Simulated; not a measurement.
**CH$_{6}$O$_{2}$Sn: density, localisation and related maps**

```yaml
atoms:
  - { symbol: Sn, position_ang: [-0.0172, 0.0599, 0.3759] }
  - { symbol: H, position_ang: [0.0579, 0.0272, 2.1043] }
  - { symbol: O, position_ang: [1.8436, -0.1469, -0.3327] }
  - { symbol: H, position_ang: [2.4054, -0.6953, 0.2313] }
  - { symbol: C, position_ang: [-0.8443, 1.7616, -0.6307] }
  - { symbol: H, position_ang: [-1.8400, 1.4943, -1.0090] }
  - { symbol: H, position_ang: [-0.9185, 2.6220, 0.0489] }
  - { symbol: H, position_ang: [-0.1790, 2.0077, -1.4702] }
  - { symbol: O, position_ang: [-1.1171, -1.4802, -0.2700] }
  - { symbol: H, position_ang: [-0.7264, -2.3415, -0.0698] }
```

Core potentials replace the inner electrons of Sn.

All numbers below come from RKS B3LYP/def2-SVP.

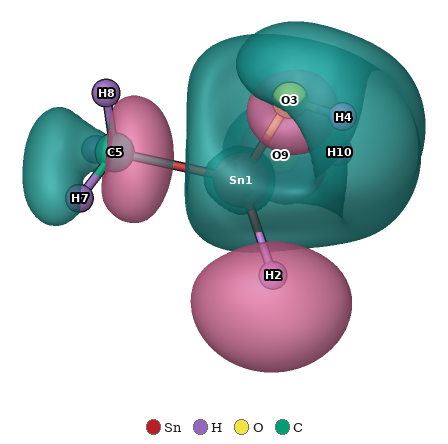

Figure 1. One frontier orbital at ±0.06 Å⁻³ᐟ² (teal and pink are the two phases), seen from one side.

Question: Which orbital is it: HOMO or LUMO?

Answer: The LUMO, at −0.35 eV. Its weight (Hirshfeld) is mainly on Sn1 (about 35 %), O3 (about 15 %), O9 (about 15 %), H2 (about 15 %), C5 (about 10 %) and H4 (about 5 %).

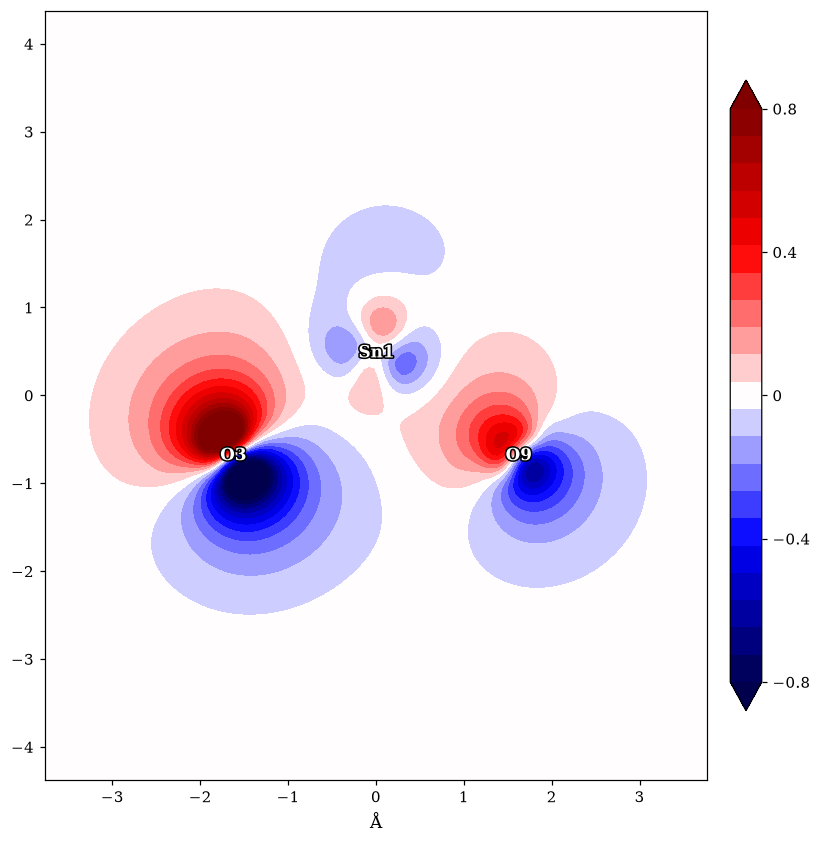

Figure 2. The HOMO−1 on the plane of atoms O3, Sn1 and O9 (values in Å⁻³ᐟ²; the overall sign is arbitrary).

Question: Where does this orbital lie, and at what energy?

Answer: It lies mainly on O3 (about 60 %), O9 (about 20 %), Sn1 (about 10 %) and H2 (about 5 %). Its energy is −7.72 eV.

Time and hardware: a run of the B3LYP/def2-SVP relaxation behind this (10 atoms in its input) took 22 s on 2 threads of Arm Neoverse V1, with a peak memory of 0.22 GiB. Command: `dft run input.yaml --threads 2 --pin off --max-ram 3072MiB --backend cpu --events-out ev --progress --plain --runs-dir out`. The host was shared, so the time is rough. The program was a development build.
